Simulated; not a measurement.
Molecular dynamics of CH11NOSi2 (part 1 of 3)

System: CH11NOSi2.
Method: RKS revPBE/6-31G*.

It belongs to a series of runs on one base structure; here: dynamics from the highest image of the converged band. Figures and captions count atoms from 1; the log counts them from 0 in places.

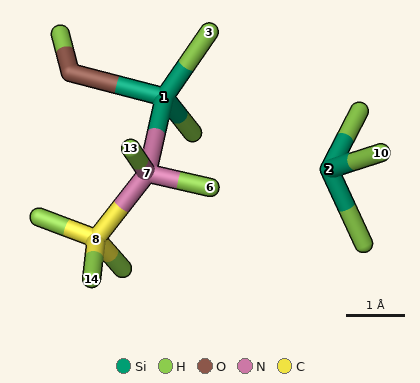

**Figure 1.** The structure as given in the input (stick view, seen at a tilt; atoms are numbered from 1 in the order of the input). Bond lengths as drawn: C–H 1.10 Å, C–N 1.50 Å, H–N 1.03 to 1.12 Å, H–O 0.98 Å, H–Si 1.49 to 1.53 Å, N–Si 1.90 Å and O–Si 1.70 Å.

## Input
```yaml
crystal:
  periodic: [false, false, false]
  atoms:
    - { symbol: Si, position_ang: [-0.272528, 0.764767, -1.004229] }
    - { symbol: Si, position_ang: [0.023929, -2.426683, -0.67665] }
    - { symbol: H, position_ang: [0.539119, 0.337599, -2.178181] }
    - { symbol: H, position_ang: [-1.66214, 0.239451, -0.893344] }
    - { symbol: O, position_ang: [-0.263346, 2.459981, -0.864892] }
    - { symbol: H, position_ang: [0.633828, -0.646715, 0.474063] }
    - { symbol: "N", position_ang: [0.677229, 0.467821, 0.609305] }
    - { symbol: C, position_ang: [0.056936, 0.975113, 1.871416] }
    - { symbol: H, position_ang: [-0.717609, -2.476519, -2.010967] }
    - { symbol: H, position_ang: [1.23039, -3.308088, -0.975183] }
    - { symbol: H, position_ang: [-0.840441, -3.348865, 0.175] }
    - { symbol: H, position_ang: [-0.754006, 2.917964, -1.573452] }
    - { symbol: H, position_ang: [1.656144, 0.783261, 0.518331] }
    - { symbol: H, position_ang: [0.702644, 0.729465, 2.72851] }
    - { symbol: H, position_ang: [-0.913525, 0.469067, 1.994636] }
    - { symbol: H, position_ang: [-0.096528, 2.062381, 1.805738] }
basis:
  gaussian: { orbitals: "6-31G*" }
hamiltonian:
  xc: revpbe
md:
  timestep: 0.5
  n_steps: 200
  ensemble: nve
  temperature: 100.0
  initial_velocities: maxwell_boltzmann
  seed: 8694
```

Run as:
```bash
dft run input.yaml --threads 2 --pin off --max-ram 3072MiB --backend cpu --events-out ev --progress --plain --runs-dir out
```

## Log
```
Engine: dft, x86_64-unknown-linux-gnu
Functional definition: revPBE
  parameter kappa = 1.245
  parameter beta = 0.06672455060314922
  exchange = pbe_x(kappa = kappa, mu = beta*pi^2/3)
  correlation = pbe_c(beta = beta)
1394 factors; their error is unknown
mean field evaluation 1: about -20492.1653 eV, gradient 6.9e1 eV
mean field evaluation 2: about -20464.5013 eV, gradient 1.3e2 eV
mean field evaluation 4: about -20501.5844 eV, gradient 7.9e0 eV
mean field evaluation 8: about -20501.7210 eV, gradient 2.2e-1 eV
mean field evaluation 16: about -20501.6124 eV, gradient 4.6e-4 eV
mean field -20501.61240929 eV, -753.4203595496 hartree, gradient 1.9e-5 eV, S^2 0.000000; 0 other end points of the search recorded, 0 dependent functions left out
the calculation of the forces begins
reference -20501.61246225 eV, -753.4203614957 hartree; 30, 30 occupied and 75, 75 virtual orbitals, 1394 factors
md step     0: t =     0.00 fs  T =   100.0 K  F+E_penalty+E_count = -20501.61240929 eV  E_kin = 0.180964 eV  conserved = -20501.43144530 eV  (29 SCF iters)
these checks for a lower state are left out or cut short: starts, cluster_reference, orbital_swaps, neighbouring_geometries, increment
1394 factors; their error is unknown
mean field -20501.60849228 eV, -753.4202156019 hartree, gradient 2.7e-5 eV, S^2 0.000000; 0 other end points of the search recorded, 0 dependent functions left out
the calculation of the forces begins
reference -20501.60854529 eV, -753.4202175499 hartree; 30, 30 occupied and 75, 75 virtual orbitals, 1394 factors
md step     1: t =     0.50 fs  T =    97.9 K  F+E_penalty+E_count = -20501.60849228 eV  E_kin = 0.177111 eV  conserved = -20501.43138091 eV  (31 SCF iters)
[... from here on the SCF iterations and repeated set-up lines of each step are left out, up to the last step ...]
md step     2: t =     1.00 fs  T =    92.0 K  F+E_penalty+E_count = -20501.59763503 eV  E_kin = 0.166401 eV  conserved = -20501.43123368 eV  (31 SCF iters)
md step     3: t =     1.50 fs  T =    83.5 K  F+E_penalty+E_count = -20501.58212341 eV  E_kin = 0.151077 eV  conserved = -20501.43104651 eV  (31 SCF iters)
md step     4: t =     2.00 fs  T =    74.1 K  F+E_penalty+E_count = -20501.56489833 eV  E_kin = 0.134034 eV  conserved = -20501.43086483 eV  (31 SCF iters)
md step     5: t =     2.50 fs  T =    65.3 K  F+E_penalty+E_count = -20501.54883327 eV  E_kin = 0.118106 eV  conserved = -20501.43072691 eV  (31 SCF iters)
md step     6: t =     3.00 fs  T =    58.3 K  F+E_penalty+E_count = -20501.53611815 eV  E_kin = 0.105460 eV  conserved = -20501.43065811 eV  (31 SCF iters)
md step     7: t =     3.50 fs  T =    53.7 K  F+E_penalty+E_count = -20501.52784997 eV  E_kin = 0.097182 eV  conserved = -20501.43066755 eV  (31 SCF iters)
md step     8: t =     4.00 fs  T =    51.5 K  F+E_penalty+E_count = -20501.52389019 eV  E_kin = 0.093144 eV  conserved = -20501.43074583 eV  (31 SCF iters)
md step     9: t =     4.50 fs  T =    50.9 K  F+E_penalty+E_count = -20501.52301625 eV  E_kin = 0.092149 eV  conserved = -20501.43086761 eV  (31 SCF iters)
md step    10: t =     5.00 fs  T =    51.0 K  F+E_penalty+E_count = -20501.52334187 eV  E_kin = 0.092348 eV  conserved = -20501.43099373 eV  (31 SCF iters)
md step    11: t =     5.50 fs  T =    50.8 K  F+E_penalty+E_count = -20501.52293878 eV  E_kin = 0.091859 eV  conserved = -20501.43108025 eV  (31 SCF iters)
md step    12: t =     6.00 fs  T =    49.4 K  F+E_penalty+E_count = -20501.52051838 eV  E_kin = 0.089426 eV  conserved = -20501.43109210 eV  (31 SCF iters)
md step    13: t =     6.50 fs  T =    46.9 K  F+E_penalty+E_count = -20501.51596535 eV  E_kin = 0.084947 eV  conserved = -20501.43101786 eV  (31 SCF iters)
md step    14: t =     7.00 fs  T =    44.0 K  F+E_penalty+E_count = -20501.51048785 eV  E_kin = 0.079606 eV  conserved = -20501.43088209 eV  (31 SCF iters)
md step    15: t =     7.50 fs  T =    41.7 K  F+E_penalty+E_count = -20501.50621388 eV  E_kin = 0.075471 eV  conserved = -20501.43074260 eV  (31 SCF iters)
md step    16: t =     8.00 fs  T =    41.2 K  F+E_penalty+E_count = -20501.50528886 eV  E_kin = 0.074621 eV  conserved = -20501.43066832 eV  (31 SCF iters)
md step    17: t =     8.50 fs  T =    43.2 K  F+E_penalty+E_count = -20501.50883142 eV  E_kin = 0.078129 eV  conserved = -20501.43070206 eV  (31 SCF iters)
md step    18: t =     9.00 fs  T =    47.2 K  F+E_penalty+E_count = -20501.51629003 eV  E_kin = 0.085455 eV  conserved = -20501.43083501 eV  (31 SCF iters)
md step    19: t =     9.50 fs  T =    52.3 K  F+E_penalty+E_count = -20501.52557968 eV  E_kin = 0.094569 eV  conserved = -20501.43101094 eV  (31 SCF iters)
md step    20: t =    10.00 fs  T =    56.8 K  F+E_penalty+E_count = -20501.53393529 eV  E_kin = 0.102778 eV  conserved = -20501.43115770 eV  (31 SCF iters)
md step    21: t =    10.50 fs  T =    59.6 K  F+E_penalty+E_count = -20501.53901492 eV  E_kin = 0.107791 eV  conserved = -20501.43122357 eV  (31 SCF iters)
md step    22: t =    11.00 fs  T =    60.0 K  F+E_penalty+E_count = -20501.53971188 eV  E_kin = 0.108517 eV  conserved = -20501.43119499 eV  (31 SCF iters)
md step    23: t =    11.50 fs  T =    58.2 K  F+E_penalty+E_count = -20501.53638931 eV  E_kin = 0.105296 eV  conserved = -20501.43109318 eV  (31 SCF iters)
md step    24: t =    12.00 fs  T =    55.0 K  F+E_penalty+E_count = -20501.53057385 eV  E_kin = 0.099615 eV  conserved = -20501.43095854 eV  (31 SCF iters)
md step    25: t =    12.50 fs  T =    51.7 K  F+E_penalty+E_count = -20501.52434093 eV  E_kin = 0.093508 eV  conserved = -20501.43083274 eV  (30 SCF iters)
md step    26: t =    13.00 fs  T =    49.1 K  F+E_penalty+E_count = -20501.51965580 eV  E_kin = 0.088908 eV  conserved = -20501.43074782 eV  (31 SCF iters)
md step    27: t =    13.50 fs  T =    48.2 K  F+E_penalty+E_count = -20501.51785657 eV  E_kin = 0.087136 eV  conserved = -20501.43072105 eV  (31 SCF iters)
md step    28: t =    14.00 fs  T =    49.0 K  F+E_penalty+E_count = -20501.51937178 eV  E_kin = 0.088618 eV  conserved = -20501.43075376 eV  (31 SCF iters)
md step    29: t =    14.50 fs  T =    51.3 K  F+E_penalty+E_count = -20501.52368886 eV  E_kin = 0.092854 eV  conserved = -20501.43083452 eV  (31 SCF iters)
md step    30: t =    15.00 fs  T =    54.5 K  F+E_penalty+E_count = -20501.52953458 eV  E_kin = 0.098592 eV  conserved = -20501.43094266 eV  (31 SCF iters)
md step    31: t =    15.50 fs  T =    57.6 K  F+E_penalty+E_count = -20501.53520973 eV  E_kin = 0.104158 eV  conserved = -20501.43105173 eV  (31 SCF iters)
md step    32: t =    16.00 fs  T =    59.6 K  F+E_penalty+E_count = -20501.53901643 eV  E_kin = 0.107883 eV  conserved = -20501.43113337 eV  (31 SCF iters)
md step    33: t =    16.50 fs  T =    60.0 K  F+E_penalty+E_count = -20501.53971413 eV  E_kin = 0.108553 eV  conserved = -20501.43116158 eV  (31 SCF iters)
md step    34: t =    17.00 fs  T =    58.5 K  F+E_penalty+E_count = -20501.53692414 eV  E_kin = 0.105804 eV  conserved = -20501.43112064 eV  (30 SCF iters)
md step    35: t =    17.50 fs  T =    55.5 K  F+E_penalty+E_count = -20501.53136027 eV  E_kin = 0.100346 eV  conserved = -20501.43101452 eV  (31 SCF iters)
md step    36: t =    18.00 fs  T =    51.9 K  F+E_penalty+E_count = -20501.52473957 eV  E_kin = 0.093866 eV  conserved = -20501.43087398 eV  (31 SCF iters)
md step    37: t =    18.50 fs  T =    48.9 K  F+E_penalty+E_count = -20501.51928422 eV  E_kin = 0.088533 eV  conserved = -20501.43075124 eV  (32 SCF iters)
md step    38: t =    19.00 fs  T =    47.6 K  F+E_penalty+E_count = -20501.51691193 eV  E_kin = 0.086213 eV  conserved = -20501.43069854 eV  (31 SCF iters)
md step    39: t =    19.50 fs  T =    48.5 K  F+E_penalty+E_count = -20501.51844594 eV  E_kin = 0.087707 eV  conserved = -20501.43073913 eV  (32 SCF iters)
md step    40: t =    20.00 fs  T =    51.1 K  F+E_penalty+E_count = -20501.52326450 eV  E_kin = 0.092411 eV  conserved = -20501.43085328 eV  (32 SCF iters)
md step    41: t =    20.50 fs  T =    54.5 K  F+E_penalty+E_count = -20501.52960147 eV  E_kin = 0.098612 eV  conserved = -20501.43098900 eV  (32 SCF iters)
md step    42: t =    21.00 fs  T =    57.6 K  F+E_penalty+E_count = -20501.53533404 eV  E_kin = 0.104243 eV  conserved = -20501.43109101 eV  (32 SCF iters)
md step    43: t =    21.50 fs  T =    59.5 K  F+E_penalty+E_count = -20501.53882871 eV  E_kin = 0.107701 eV  conserved = -20501.43112726 eV  (32 SCF iters)
md step    44: t =    22.00 fs  T =    59.9 K  F+E_penalty+E_count = -20501.53945147 eV  E_kin = 0.108355 eV  conserved = -20501.43109681 eV  (32 SCF iters)
md step    45: t =    22.50 fs  T =    58.9 K  F+E_penalty+E_count = -20501.53760396 eV  E_kin = 0.106581 eV  conserved = -20501.43102271 eV  (32 SCF iters)
md step    46: t =    23.00 fs  T =    57.2 K  F+E_penalty+E_count = -20501.53438889 eV  E_kin = 0.103453 eV  conserved = -20501.43093590 eV  (32 SCF iters)
md step    47: t =    23.50 fs  T =    55.4 K  F+E_penalty+E_count = -20501.53112902 eV  E_kin = 0.100264 eV  conserved = -20501.43086463 eV  (32 SCF iters)
md step    48: t =    24.00 fs  T =    54.2 K  F+E_penalty+E_count = -20501.52892883 eV  E_kin = 0.098104 eV  conserved = -20501.43082527 eV  (32 SCF iters)
md step    49: t =    24.50 fs  T =    53.9 K  F+E_penalty+E_count = -20501.52840009 eV  E_kin = 0.097577 eV  conserved = -20501.43082302 eV  (32 SCF iters)
md step    50: t =    25.00 fs  T =    54.5 K  F+E_penalty+E_count = -20501.52956889 eV  E_kin = 0.098715 eV  conserved = -20501.43085372 eV  (31 SCF iters)
md step    51: t =    25.50 fs  T =    55.8 K  F+E_penalty+E_count = -20501.53193349 eV  E_kin = 0.101025 eV  conserved = -20501.43090824 eV  (31 SCF iters)
md step    52: t =    26.00 fs  T =    57.3 K  F+E_penalty+E_count = -20501.53461518 eV  E_kin = 0.103641 eV  conserved = -20501.43097370 eV  (31 SCF iters)
md step    53: t =    26.50 fs  T =    58.3 K  F+E_penalty+E_count = -20501.53656839 eV  E_kin = 0.105534 eV  conserved = -20501.43103452 eV  (31 SCF iters)
md step    54: t =    27.00 fs  T =    58.4 K  F+E_penalty+E_count = -20501.53683998 eV  E_kin = 0.105768 eV  conserved = -20501.43107167 eV  (31 SCF iters)
md step    55: t =    27.50 fs  T =    57.4 K  F+E_penalty+E_count = -20501.53487827 eV  E_kin = 0.103814 eV  conserved = -20501.43106469 eV  (31 SCF iters)
md step    56: t =    28.00 fs  T =    55.2 K  F+E_penalty+E_count = -20501.53084664 eV  E_kin = 0.099846 eV  conserved = -20501.43100032 eV  (31 SCF iters)
md step    57: t =    28.50 fs  T =    52.5 K  F+E_penalty+E_count = -20501.52580928 eV  E_kin = 0.094926 eV  conserved = -20501.43088370 eV  (31 SCF iters)
md step    58: t =    29.00 fs  T =    50.2 K  F+E_penalty+E_count = -20501.52161434 eV  E_kin = 0.090866 eV  conserved = -20501.43074808 eV  (31 SCF iters)
md step    59: t =    29.50 fs  T =    49.6 K  F+E_penalty+E_count = -20501.52037254 eV  E_kin = 0.089728 eV  conserved = -20501.43064422 eV  (31 SCF iters)
md step    60: t =    30.00 fs  T =    51.4 K  F+E_penalty+E_count = -20501.52367761 eV  E_kin = 0.093061 eV  conserved = -20501.43061639 eV  (31 SCF iters)
md step    61: t =    30.50 fs  T =    56.0 K  F+E_penalty+E_count = -20501.53194047 eV  E_kin = 0.101265 eV  conserved = -20501.43067555 eV  (31 SCF iters)
md step    62: t =    31.00 fs  T =    62.7 K  F+E_penalty+E_count = -20501.54423107 eV  E_kin = 0.113441 eV  conserved = -20501.43079050 eV  (30 SCF iters)
md step    63: t =    31.50 fs  T =    70.6 K  F+E_penalty+E_count = -20501.55874701 eV  E_kin = 0.127841 eV  conserved = -20501.43090619 eV  (30 SCF iters)
md step    64: t =    32.00 fs  T =    78.8 K  F+E_penalty+E_count = -20501.57364974 eV  E_kin = 0.142677 eV  conserved = -20501.43097288 eV  (30 SCF iters)
md step    65: t =    32.50 fs  T =    86.7 K  F+E_penalty+E_count = -20501.58783408 eV  E_kin = 0.156867 eV  conserved = -20501.43096709 eV  (30 SCF iters)
md step    66: t =    33.00 fs  T =    94.2 K  F+E_penalty+E_count = -20501.60131100 eV  E_kin = 0.170417 eV  conserved = -20501.43089442 eV  (30 SCF iters)
md step    67: t =    33.50 fs  T =   101.9 K  F+E_penalty+E_count = -20501.61514665 eV  E_kin = 0.184367 eV  conserved = -20501.43077947 eV  (30 SCF iters)
md step    68: t =    34.00 fs  T =   110.8 K  F+E_penalty+E_count = -20501.63110447 eV  E_kin = 0.200454 eV  conserved = -20501.43065094 eV  (30 SCF iters)
md step    69: t =    34.50 fs  T =   121.9 K  F+E_penalty+E_count = -20501.65120316 eV  E_kin = 0.220670 eV  conserved = -20501.43053273 eV  (32 SCF iters)
md step    70: t =    35.00 fs  T =   136.4 K  F+E_penalty+E_count = -20501.67734111 eV  E_kin = 0.246900 eV  conserved = -20501.43044107 eV  (32 SCF iters)
md step    71: t =    35.50 fs  T =   155.1 K  F+E_penalty+E_count = -20501.71104045 eV  E_kin = 0.280654 eV  conserved = -20501.43038675 eV  (31 SCF iters)
md step    72: t =    36.00 fs  T =   178.4 K  F+E_penalty+E_count = -20501.75327897 eV  E_kin = 0.322898 eV  conserved = -20501.43038129 eV  (32 SCF iters)
md step    73: t =    36.50 fs  T =   206.6 K  F+E_penalty+E_count = -20501.80433496 eV  E_kin = 0.373895 eV  conserved = -20501.43044000 eV  (31 SCF iters)
md step    74: t =    37.00 fs  T =   239.3 K  F+E_penalty+E_count = -20501.86358805 eV  E_kin = 0.433003 eV  conserved = -20501.43058507 eV  (31 SCF iters)
md step    75: t =    37.50 fs  T =   275.4 K  F+E_penalty+E_count = -20501.92924373 eV  E_kin = 0.498399 eV  conserved = -20501.43084515 eV  (31 SCF iters)
md step    76: t =    38.00 fs  T =   313.2 K  F+E_penalty+E_count = -20501.99798417 eV  E_kin = 0.566730 eV  conserved = -20501.43125427 eV  (31 SCF iters)
md step    77: t =    38.50 fs  T =   349.6 K  F+E_penalty+E_count = -20502.06456802 eV  E_kin = 0.632724 eV  conserved = -20501.43184379 eV  (31 SCF iters)
md step    78: t =    39.00 fs  T =   380.7 K  F+E_penalty+E_count = -20502.12148757 eV  E_kin = 0.688862 eV  conserved = -20501.43262532 eV  (29 SCF iters)
md step    79: t =    39.50 fs  T =   400.9 K  F+E_penalty+E_count = -20502.15896924 eV  E_kin = 0.725424 eV  conserved = -20501.43354528 eV  (30 SCF iters)
md step    80: t =    40.00 fs  T =   404.3 K  F+E_penalty+E_count = -20502.16599625 eV  E_kin = 0.731589 eV  conserved = -20501.43440704 eV  (30 SCF iters)
md step    81: t =    40.50 fs  T =   386.0 K  F+E_penalty+E_count = -20502.13341340 eV  E_kin = 0.698591 eV  conserved = -20501.43482196 eV  (31 SCF iters)
md step    82: t =    41.00 fs  T =   345.6 K  F+E_penalty+E_count = -20502.05969859 eV  E_kin = 0.625417 eV  conserved = -20501.43428144 eV  (30 SCF iters)
md step    83: t =    41.50 fs  T =   290.4 K  F+E_penalty+E_count = -20501.95799253 eV  E_kin = 0.525492 eV  conserved = -20501.43250066 eV  (31 SCF iters)
md step    84: t =    42.00 fs  T =   237.2 K  F+E_penalty+E_count = -20501.85918149 eV  E_kin = 0.429234 eV  conserved = -20501.42994779 eV  (31 SCF iters)
md step    85: t =    42.50 fs  T =   207.8 K  F+E_penalty+E_count = -20501.80390969 eV  E_kin = 0.375961 eV  conserved = -20501.42794824 eV  (31 SCF iters)
md step    86: t =    43.00 fs  T =   218.3 K  F+E_penalty+E_count = -20501.82281380 eV  E_kin = 0.394965 eV  conserved = -20501.42784869 eV  (32 SCF iters)
md step    87: t =    43.50 fs  T =   269.4 K  F+E_penalty+E_count = -20501.91728561 eV  E_kin = 0.487500 eV  conserved = -20501.42978533 eV  (32 SCF iters)
md step    88: t =    44.00 fs  T =   345.4 K  F+E_penalty+E_count = -20502.05760984 eV  E_kin = 0.625075 eV  conserved = -20501.43253472 eV  (32 SCF iters)
md step    89: t =    44.50 fs  T =   423.2 K  F+E_penalty+E_count = -20502.20048274 eV  E_kin = 0.765836 eV  conserved = -20501.43464630 eV  (30 SCF iters)
md step    90: t =    45.00 fs  T =   483.5 K  F+E_penalty+E_count = -20502.31049165 eV  E_kin = 0.875037 eV  conserved = -20501.43545470 eV  (31 SCF iters)
md step    91: t =    45.50 fs  T =   517.1 K  F+E_penalty+E_count = -20502.37096540 eV  E_kin = 0.935825 eV  conserved = -20501.43514053 eV  (30 SCF iters)
md step    92: t =    46.00 fs  T =   524.0 K  F+E_penalty+E_count = -20502.38245392 eV  E_kin = 0.948217 eV  conserved = -20501.43423707 eV  (31 SCF iters)
md step    93: t =    46.50 fs  T =   509.6 K  F+E_penalty+E_count = -20502.35540390 eV  E_kin = 0.922189 eV  conserved = -20501.43321462 eV  (30 SCF iters)
md step    94: t =    47.00 fs  T =   481.2 K  F+E_penalty+E_count = -20502.30316189 eV  E_kin = 0.870821 eV  conserved = -20501.43234104 eV  (30 SCF iters)
md step    95: t =    47.50 fs  T =   445.4 K  F+E_penalty+E_count = -20502.23771025 eV  E_kin = 0.806005 eV  conserved = -20501.43170513 eV  (30 SCF iters)
md step    96: t =    48.00 fs  T =   407.1 K  F+E_penalty+E_count = -20502.16806040 eV  E_kin = 0.736776 eV  conserved = -20501.43128449 eV  (30 SCF iters)
md step    97: t =    48.50 fs  T =   369.9 K  F+E_penalty+E_count = -20502.10035278 eV  E_kin = 0.669341 eV  conserved = -20501.43101182 eV  (29 SCF iters)
md step    98: t =    49.00 fs  T =   335.9 K  F+E_penalty+E_count = -20502.03872061 eV  E_kin = 0.607909 eV  conserved = -20501.43081169 eV  (29 SCF iters)
md step    99: t =    49.50 fs  T =   307.1 K  F+E_penalty+E_count = -20501.98632514 eV  E_kin = 0.555700 eV  conserved = -20501.43062508 eV  (29 SCF iters)
md step   100: t =    50.00 fs  T =   285.0 K  F+E_penalty+E_count = -20501.94618874 eV  E_kin = 0.515768 eV  conserved = -20501.43042121 eV  (31 SCF iters)
md step   101: t =    50.50 fs  T =   271.5 K  F+E_penalty+E_count = -20501.92160429 eV  E_kin = 0.491398 eV  conserved = -20501.43020624 eV  (30 SCF iters)
md step   102: t =    51.00 fs  T =   268.5 K  F+E_penalty+E_count = -20501.91599779 eV  E_kin = 0.485977 eV  conserved = -20501.43002062 eV  (30 SCF iters)
md step   103: t =    51.50 fs  T =   277.6 K  F+E_penalty+E_count = -20501.93228565 eV  E_kin = 0.502362 eV  conserved = -20501.42992401 eV  (30 SCF iters)
md step   104: t =    52.00 fs  T =   299.5 K  F+E_penalty+E_count = -20501.97196664 eV  E_kin = 0.541997 eV  conserved = -20501.42996935 eV  (30 SCF iters)
md step   105: t =    52.50 fs  T =   333.9 K  F+E_penalty+E_count = -20502.03433294 eV  E_kin = 0.604151 eV  conserved = -20501.43018216 eV  (30 SCF iters)
```

Run time: the revPBE/6-31G* dynamics run behind this (16 atoms in its input) took 5.8 min (wall time) on 2 threads of Intel Xeon Platinum 8488C (Sapphire Rapids), with a peak memory of 0.17 GiB. The host was shared, and the program was a development build.
